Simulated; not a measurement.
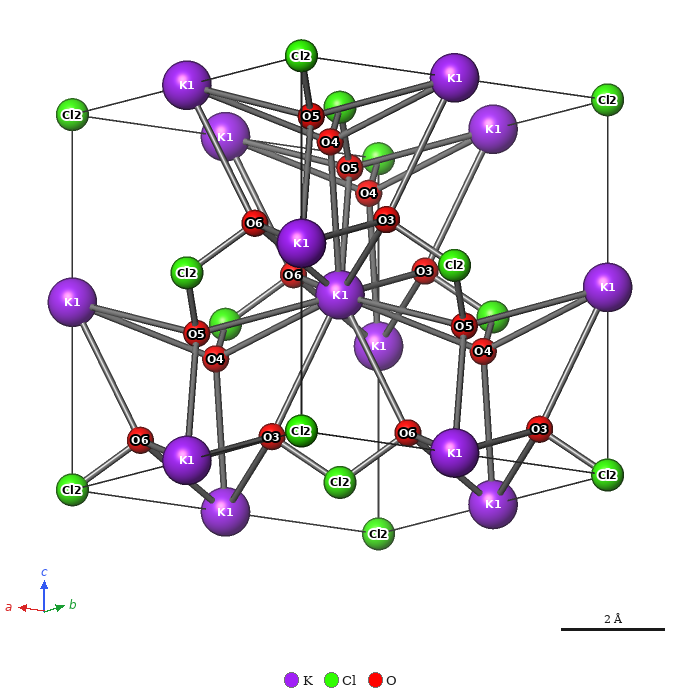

**Figure 1.** The structure as given in the input (ball-and-stick view of the cell 4 times as large as that of the calculation, set on its symmetry axes, seen at an oblique angle; atoms are numbered from 1 in the order of the input). An atom can appear more than once, as a periodic image.

Geometry relaxation, with input and output: KClO₄ (part 1 of 2)

System: KClO₄ (6 atoms in the cell).
Method: DFT PBEsol, scalar-relativistic, plane waves, PAW, no spin polarisation.

The structure derives from an entry of the Crystallography Open Database. It belongs to a series of runs on one base structure; here: the database's cell, atoms relaxed. Figures and captions count atoms from 1; the log counts them from 0 in places.

## The input
```yaml
crystal:
  lattice:
    - [0.0, 3.735, 3.735]
    - [3.735, 0.0, 3.735]
    - [3.735, 3.735, 0.0]
  atoms:
    - { symbol: K, position: [0.5, 0.5, 0.5] }
    - { symbol: Cl, position: [0.0, 0.0, 0.0] }
    - { symbol: O, position: [0.127, 0.127, 0.127] }
    - { symbol: O, position: [0.619, 0.127, 0.127] }
    - { symbol: O, position: [0.127, 0.127, 0.619] }
    - { symbol: O, position: [0.127, 0.619, 0.127] }
basis:
  ecutwfc: 420
kpoints:
  mp_grid: { grid: [6, 6, 6] }
hamiltonian:
  xc: pbesol
scf:
  occupations: { method: gaussian, width: 0.02 }
output:
  forces: true
  stress: true
  eigenvalues: true
  write_density: true
  write_potential: true
  elf: true
  volumetric_format: npy
relax:
  adjacent_minimum: "off"
  f_tol: 0.01
  max_steps: 40
```

Run on 1 thread of Arm Neoverse V2, 112 GiB of memory available, shared host.

Run as:
```bash
dft run input.yaml --threads 1 --pin off --max-ram 2560MiB --backend cpu --events-out ev --progress --plain --runs-dir out
```

## Log
```
Warning: output.stress: scf.convergence.dr2_threshold = 1e-7 eV (the SCF's general default) is looser than the 6e-10 eV advised for a printed stress (1e-10 eV for each atom of the cell: 6). What an SCF threshold leaves in a stress goes as its square root, and in the free energy as the threshold itself, and one threshold admits the most on a small cell: of the crystals measured, under no hybrid functional and no lock of the moments, on runs that ended without the residual-converged pass, on stresses that held no estimate of that error, the worst erred by over 100 MPa in a component at 1e-7 eV an atom and by under 5 at 1e-10. Every solve of this run answers to scf.convergence.dr2_threshold, and the tensor of one is reported: a single SCF on the reported geometry and on this run's grids (its basis.xc_grid and basis.ecutrho_ratio typed), with scf.convergence.dr2_threshold at 6e-10 eV or tighter, prints it and tightens no other solve. Else set scf.convergence.dr2_threshold to 6e-10 eV or tighter. The threshold is an SCF's pass mark: one that does not reach it within its budget of iterations ends unconverged, or closes short of it on a stop that the run arms, and scf.convergence.dr2_threshold's page says what that costs each kind of run
Engine: dft, aarch64-unknown-linux-gnu
Pseudopotentials: kind: paw
Pseudopotential: K, paw, valence charge 9, recommended cutoff 420 eV (normal), K.paw
Pseudopotential: Cl, paw, valence charge 7, recommended cutoff 420 eV (normal), Cl.paw
Pseudopotential: O, paw, valence charge 6, recommended cutoff 420 eV (normal), O.paw
Functional definition: PBEsol
  exchange = pbesol_x
  correlation = pbesol_c
Crystal: 6 atoms, lattice volume = 104.208 Å³
Basis set: ecut = 420 eV, 2085 PW (Γ), exchange–correlation on 72×72×72 points (8 copies of the dense FFT grid, shifted against one another)
Bands: 26, of which v1, the nominal top of the filled ones, is band 20 counted from 1 (19 counted from 0)
Symmetry: 24 space group operations
Space group: F-43m (ITA 216), of the structure as read, at distance tolerance 4.7e-5 Å
k-points: 16 of 216 (time reversal used)
Non-local potential: K, projectors of the file, l = 0: 3, l = 1: 2, l = 2: 2
Non-local potential: Cl, projectors of the file, l = 0: 2, l = 1: 2, l = 2: 2
Non-local potential: O, projectors of the file, l = 0: 2, l = 1: 2, l = 2: 1
PAW form: soft (Blöchl's): semilocal exchange-correlation on the pseudo side does not see the compensation charge
PAW frozen core: K, regenerated for the run's functional, and the local potential with it (the file was generated under x = pbe(κ = 0.804, μ = 0.2195149727645171), c = pbe(β = 0.06672455060314922))
PAW frozen core: Cl, regenerated for the run's functional, and the local potential with it (the file was generated under x = pbe(κ = 0.804, μ = 0.2195149727645171), c = pbe(β = 0.06672455060314922))
PAW frozen core: O, regenerated for the run's functional, and the local potential with it (the file was generated under x = pbe(κ = 0.804, μ = 0.2195149727645171), c = pbe(β = 0.06672455060314922))
PAW one-centre angular grid: K, 110 points (default); XC on 64 Gauss nodes
PAW one-centre angular grid: Cl, 110 points (default); XC on 64 Gauss nodes
PAW one-centre angular grid: O, 110 points (default); XC on 64 Gauss nodes
Initial density: superposition of atomic densities (neutral atoms: chi_scale 0, normalization atom), corrected by the library's trained network
Initial wavefunctions: pseudopotential atomic-orbital guess
Functional: x = pbesol(κ = 0.804, μ = 0.12345679012345678), c = pbesol(β = 0.046)
SCF iter   1: F=—  HF=-4811.935057 eV  |F-HF|=—  |Δ(HF+E_count)|=         —  Δρ=8.28e-3  dr2=5.15e-2  ethr=1.77e-3  ⟨swp⟩=6.4  Hψ=2098  notcnv=0
preconditioner: auto → none  [insulator: Δε(μ)=1.550 eV  Ē_g=13.652 eV  σ=0.020 eV  W_gap=1.00  n_scr=14 (ndim 8)  ℏωp=22.4 eV  f_vac=0.186  D(μ)=0.00/eV (n_scr^D=0)  ε∞_Penn≈3.7]
SCF iter   2: F=—  HF=-4811.927674 eV  |F-HF|=—  |Δ(HF+E_count)|=   7.38e-3  Δρ=4.40e-3  dr2=2.34e-2  ethr=1.29e-4  ⟨swp⟩=2.0  Hψ=902  notcnv=0  defer=25
SCF iter   3: F=—  HF=-4811.922930 eV  |F-HF|=—  |Δ(HF+E_count)|=   4.74e-3  Δρ=1.42e-3  dr2=1.59e-3  ethr=5.85e-5  ⟨swp⟩=2.0  Hψ=638  notcnv=0  defer=25
SCF iter   4: F=—  HF=-4811.922926 eV  |F-HF|=—  |Δ(HF+E_count)|=   3.30e-6  Δρ=5.04e-4  dr2=9.36e-5  ethr=3.98e-6  ⟨swp⟩=2.1  Hψ=535  notcnv=0  defer=25
SCF iter   5: F=—  HF=-4811.923047 eV  |F-HF|=—  |Δ(HF+E_count)|=   1.21e-4  Δρ=7.11e-5  dr2=1.96e-6  ethr=6.25e-9  ⟨swp⟩=12.6  Hψ=3439  notcnv=0
SCF iter   6: F=-4811.923055 eV  HF=-4811.923054 eV  |F-HF|=4.50e-7  |Δ(HF+E_count)|=   7.34e-6  Δρ=1.56e-5  dr2=1.20e-7  ethr=4.89e-9  ⟨swp⟩=8.2  Hψ=2993  notcnv=0
SCF 1 converged in 6 iterations: F = -4811.923055 eV  dr2 = 1.20e-7
  greatest PAW one-centre occupation: 0.986 electrons in one spin orbital (limit 2), on the K atom at site 0 (counted from 0), in its partial waves of l = 0
relax step   1: F+E_penalty+E_count = -4811.92305454 eV  Δ(F+E_penalty+E_count) = +0.000e0 eV  max|allowed force component| = 2.797e0 eV/Å  Δτ_max = 0.0000 Å  (6 SCF iters, dr2 threshold 2.50e-6 eV, accepted)
Initial density: handed on by an earlier stage of this run
Initial wavefunctions: those handed on with the density
iter 1 solved again at ethr=4.77e-4 eV; its pass at ethr=3.10e-3 eV (dr2=1.91e-1 eV) is discarded
SCF iter   1: F=—  HF=-4813.063893 eV  |F-HF|=—  |Δ(HF+E_count)|=         —  Δρ=2.47e-2  dr2=1.88e-1  ethr=4.77e-4  ⟨swp⟩=1.0  Hψ=1765  notcnv=0  defer=23
preconditioner: auto → none  [insulator: Δε(μ)=2.928 eV  Ē_g=14.527 eV  σ=0.020 eV  W_gap=1.00  n_scr=14 (ndim 8)  ℏωp=22.4 eV  f_vac=0.186  D(μ)=0.00/eV (n_scr^D=0)  ε∞_Penn≈3.4]
SCF iter   2: F=—  HF=-4813.037110 eV  |F-HF|=—  |Δ(HF+E_count)|=   2.68e-2  Δρ=1.18e-2  dr2=6.43e-2  ethr=4.69e-4  ⟨swp⟩=2.1  Hψ=756  notcnv=0  defer=23
SCF iter   3: F=—  HF=-4813.028106 eV  |F-HF|=—  |Δ(HF+E_count)|=   9.00e-3  Δρ=6.59e-3  dr2=1.21e-2  ethr=1.61e-4  ⟨swp⟩=2.0  Hψ=642  notcnv=0  defer=23
SCF iter   4: F=—  HF=-4813.027657 eV  |F-HF|=—  |Δ(HF+E_count)|=   4.50e-4  Δρ=3.00e-3  dr2=1.26e-3  ethr=3.01e-5  ⟨swp⟩=2.4  Hψ=750  notcnv=0  defer=22
SCF iter   5: F=—  HF=-4813.027933 eV  |F-HF|=—  |Δ(HF+E_count)|=   2.76e-4  Δρ=6.29e-4  dr2=5.02e-5  ethr=3.15e-6  ⟨swp⟩=2.0  Hψ=682  notcnv=0  defer=22
SCF iter   6: F=-4813.027957 eV  HF=-4813.027957 eV  |F-HF|=4.85e-7  |Δ(HF+E_count)|=   2.39e-5  Δρ=7.33e-5  dr2=7.12e-7  ethr=1.25e-7  ⟨swp⟩=15.2  Hψ=3388  notcnv=0
SCF 2 converged in 6 iterations: F = -4813.027957 eV  dr2 = 7.12e-7
relax step   2: F+E_penalty+E_count = -4813.02795736 eV  Δ(F+E_penalty+E_count) = -1.105e0 eV  max|allowed force component| = 2.304e0 eV/Å  Δτ_max = 0.0619 Å  (6 SCF iters, dr2 threshold 1.00e-4 eV, accepted)
SCF iter   1: F=—  HF=-4814.125459 eV  |F-HF|=—  |Δ(HF+E_count)|=         —  Δρ=7.07e-2  dr2=2.20e0  ethr=3.10e-3  ⟨swp⟩=6.1  Hψ=1807  notcnv=0
preconditioner: auto → none  [insulator: Δε(μ)=6.633 eV  Ē_g=16.947 eV  σ=0.020 eV  W_gap=1.00  n_scr=14 (ndim 8)  ℏωp=21.8 eV  f_vac=0.203  D(μ)=0.00/eV (n_scr^D=0)  ε∞_Penn≈2.7]
SCF iter   2: F=—  HF=-4813.532997 eV  |F-HF|=—  |Δ(HF+E_count)|=   5.92e-1  Δρ=2.37e-2  dr2=1.59e-1  ethr=3.10e-3  ⟨swp⟩=2.9  Hψ=963  notcnv=0  defer=21
SCF iter   3: F=—  HF=-4813.543207 eV  |F-HF|=—  |Δ(HF+E_count)|=   1.02e-2  Δρ=1.18e-2  dr2=2.83e-2  ethr=3.97e-4  ⟨swp⟩=2.0  Hψ=774  notcnv=0  defer=21
SCF iter   4: F=—  HF=-4813.555670 eV  |F-HF|=—  |Δ(HF+E_count)|=   1.25e-2  Δρ=5.29e-3  dr2=1.29e-2  ethr=7.07e-5  ⟨swp⟩=3.0  Hψ=847  notcnv=0  defer=21
SCF iter   5: F=—  HF=-4813.555328 eV  |F-HF|=—  |Δ(HF+E_count)|=   3.42e-4  Δρ=9.52e-4  dr2=2.79e-4  ethr=3.21e-5  ⟨swp⟩=2.2  Hψ=689  notcnv=0  defer=21
SCF iter   6: F=—  HF=-4813.555444 eV  |F-HF|=—  |Δ(HF+E_count)|=   1.15e-4  Δρ=1.18e-4  dr2=7.03e-6  ethr=6.97e-7  ⟨swp⟩=2.4  Hψ=622  notcnv=0  defer=21
SCF iter   7: F=-4813.555445 eV  HF=-4813.555445 eV  |F-HF|=9.21e-8  |Δ(HF+E_count)|=   1.28e-6  Δρ=1.34e-5  dr2=1.42e-7  ethr=1.76e-8  ⟨swp⟩=16.4  Hψ=3638  notcnv=0
SCF 3 converged in 7 iterations: F = -4813.555445 eV  dr2 = 1.42e-7
relax step   3: F+E_penalty+E_count = -4813.55544500 eV  Δ(F+E_penalty+E_count) = -5.275e-1 eV  max|allowed force component| = 2.731e0 eV/Å  Δτ_max = 0.1950 Å  (7 SCF iters, dr2 threshold 1.00e-4 eV, accepted)
iter 1 solved again at ethr=9.45e-4 eV; its pass at ethr=3.10e-3 eV (dr2=3.78e-1 eV) is discarded
SCF iter   1: F=—  HF=-4814.293956 eV  |F-HF|=—  |Δ(HF+E_count)|=         —  Δρ=2.67e-2  dr2=3.66e-1  ethr=9.45e-4  ⟨swp⟩=1.0  Hψ=1838  notcnv=0  defer=16
preconditioner: auto → none  [insulator: Δε(μ)=5.037 eV  Ē_g=15.369 eV  σ=0.020 eV  W_gap=1.00  n_scr=14 (ndim 8)  ℏωp=21.8 eV  f_vac=0.199  D(μ)=0.00/eV (n_scr^D=0)  ε∞_Penn≈3.0]
SCF iter   2: F=—  HF=-4814.173005 eV  |F-HF|=—  |Δ(HF+E_count)|=   1.21e-1  Δρ=9.36e-3  dr2=1.92e-2  ethr=9.15e-4  ⟨swp⟩=3.0  Hψ=1003  notcnv=0  defer=16
SCF iter   3: F=—  HF=-4814.172139 eV  |F-HF|=—  |Δ(HF+E_count)|=   8.65e-4  Δρ=4.11e-3  dr2=2.87e-3  ethr=4.80e-5  ⟨swp⟩=2.7  Hψ=763  notcnv=0  defer=16
SCF iter   4: F=—  HF=-4814.173001 eV  |F-HF|=—  |Δ(HF+E_count)|=   8.61e-4  Δρ=7.47e-4  dr2=6.10e-4  ethr=7.19e-6  ⟨swp⟩=2.0  Hψ=773  notcnv=0  defer=16
SCF iter   5: F=—  HF=-4814.172859 eV  |F-HF|=—  |Δ(HF+E_count)|=   1.41e-4  Δρ=2.57e-4  dr2=1.46e-5  ethr=1.53e-6  ⟨swp⟩=2.0  Hψ=539  notcnv=0  defer=16
SCF iter   6: F=-4814.172867 eV  HF=-4814.172867 eV  |F-HF|=1.14e-7  |Δ(HF+E_count)|=   7.45e-6  Δρ=4.03e-5  dr2=3.86e-7  ethr=3.64e-8  ⟨swp⟩=15.6  Hψ=3375  notcnv=0
SCF 4 converged in 6 iterations: F = -4814.172867 eV  dr2 = 3.86e-7
relax step   4: F+E_penalty+E_count = -4814.17286684 eV  Δ(F+E_penalty+E_count) = -6.174e-1 eV  max|allowed force component| = 7.830e-2 eV/Å  Δτ_max = 0.0742 Å  (6 SCF iters, dr2 threshold 1.00e-4 eV, accepted)
SCF iter   1: F=—  HF=-4814.173743 eV  |F-HF|=—  |Δ(HF+E_count)|=         —  Δρ=1.01e-3  dr2=4.62e-4  ethr=1.23e-5  ⟨swp⟩=2.1  Hψ=1062  notcnv=0  defer=16
preconditioner: auto → none  [insulator: Δε(μ)=5.348 eV  Ē_g=15.458 eV  σ=0.020 eV  W_gap=1.00  n_scr=14 (ndim 8)  ℏωp=21.8 eV  f_vac=0.195  D(μ)=0.00/eV (n_scr^D=0)  ε∞_Penn≈3.0]
SCF iter   2: F=—  HF=-4814.173593 eV  |F-HF|=—  |Δ(HF+E_count)|=   1.50e-4  Δρ=3.64e-4  dr2=3.21e-5  ethr=1.16e-6  ⟨swp⟩=2.2  Hψ=800  notcnv=0  defer=16
SCF iter   3: F=—  HF=-4814.173596 eV  |F-HF|=—  |Δ(HF+E_count)|=   3.30e-6  Δρ=1.69e-4  dr2=6.76e-6  ethr=8.02e-8  ⟨swp⟩=2.1  Hψ=605  notcnv=0  defer=16
SCF iter   4: F=—  HF=-4814.173597 eV  |F-HF|=—  |Δ(HF+E_count)|=   9.60e-7  Δρ=7.75e-5  dr2=3.99e-6  ethr=1.69e-8  ⟨swp⟩=2.0  Hψ=640  notcnv=0  defer=16
SCF iter   5: F=-4814.173596 eV  HF=-4814.173596 eV  |F-HF|=2.77e-8  |Δ(HF+E_count)|=   7.41e-7  Δρ=1.66e-5  dr2=9.12e-8  ethr=9.58e-10  ⟨swp⟩=11.7  Hψ=3027  notcnv=0
SCF 5 converged in 5 iterations: F = -4814.173596 eV  dr2 = 9.12e-8
relax step   5: F+E_penalty+E_count = -4814.17359609 eV  Δ(F+E_penalty+E_count) = -7.292e-4 eV  max|allowed force component| = 7.533e-4 eV/Å  Δτ_max = 0.0027 Å  (5 SCF iters, dr2 threshold 3.83e-7 eV, accepted)
iter 1 solved again at ethr=2.28e-10 eV; its pass at ethr=3.10e-3 eV (dr2=9.11e-8 eV) is discarded
SCF iter   1: F=—  HF=-4814.173594 eV  |F-HF|=—  |Δ(HF+E_count)|=         —  Δρ=1.66e-5  dr2=9.10e-8  ethr=2.28e-10  ⟨swp⟩=1.0  Hψ=1216  notcnv=0
preconditioner: auto → none  [insulator: Δε(μ)=5.338 eV  Ē_g=15.456 eV  σ=0.020 eV  W_gap=1.00  n_scr=14 (ndim 8)  ℏωp=21.8 eV  f_vac=0.195  D(μ)=0.00/eV (n_scr^D=0)  ε∞_Penn≈3.0]
SCF iter   2: F=-4814.173596 eV  HF=-4814.173596 eV  |F-HF|=1.65e-8  |Δ(HF+E_count)|=   1.75e-6  Δρ=8.66e-6  dr2=3.09e-8  ethr=2.27e-10  ⟨swp⟩=8.0  Hψ=2414  notcnv=0
SCF 6 converged in 2 iterations: F = -4814.173596 eV  dr2 = 3.09e-8
relax step   6: F+E_penalty+E_count = -4814.17359611 eV  Δ(F+E_penalty+E_count) = -2.191e-8 eV  max|allowed force component| = 7.040e-4 eV/Å  Δτ_max = 0.0000 Å  (2 SCF iters, accepted)
```

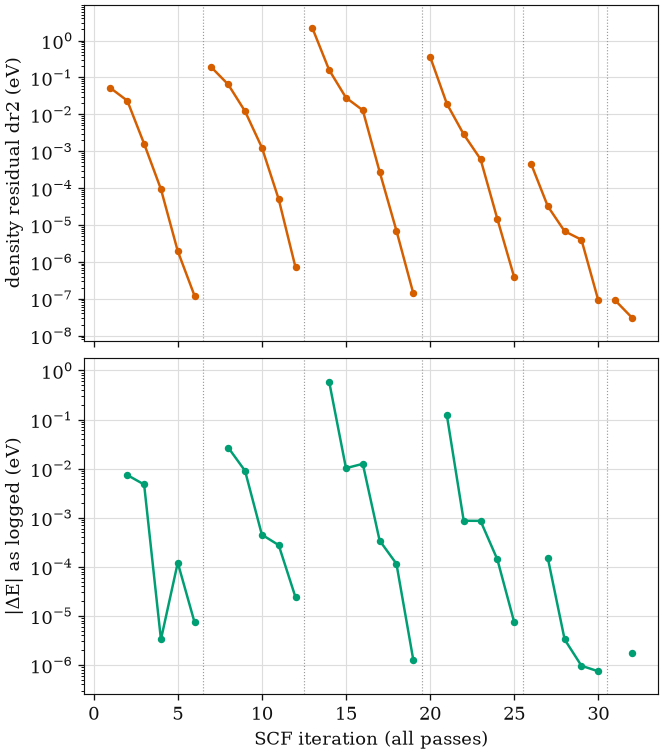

**Figure 2.** Convergence of the self-consistent field: density residual dr2 and size of the energy change against the SCF iteration. The dotted lines part the SCF passes of the relaxation: geometry steps, rejected trials and re-solves on a re-selected basis. The 6 passes take 2 to 7 iterations each, 32 in all.

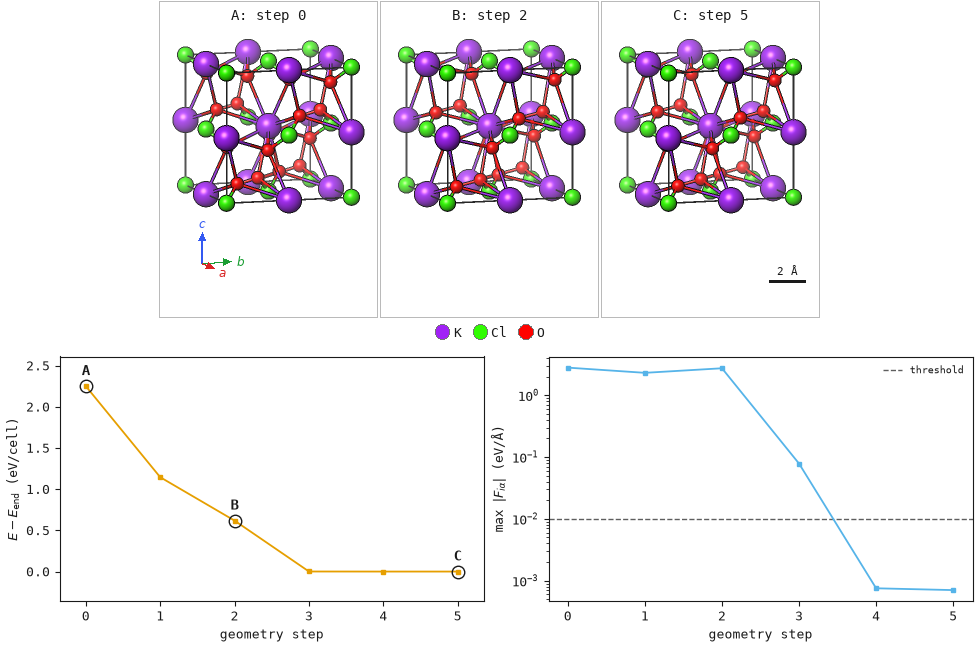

**Figure 3.** Frames of the relaxation (ball-and-stick view of the cell 4 times as large as that of the calculation, set on its symmetry axes, seen slightly off an axis) above the curves, on which the letters mark them (the first geometry is step 0 here and step 1 in the log).

Cost: the PBEsol relaxation behind this (6 atoms in its input) took 24 s of wall time on one thread of Arm Neoverse V2. The machine was shared with other jobs. The program was a development build.
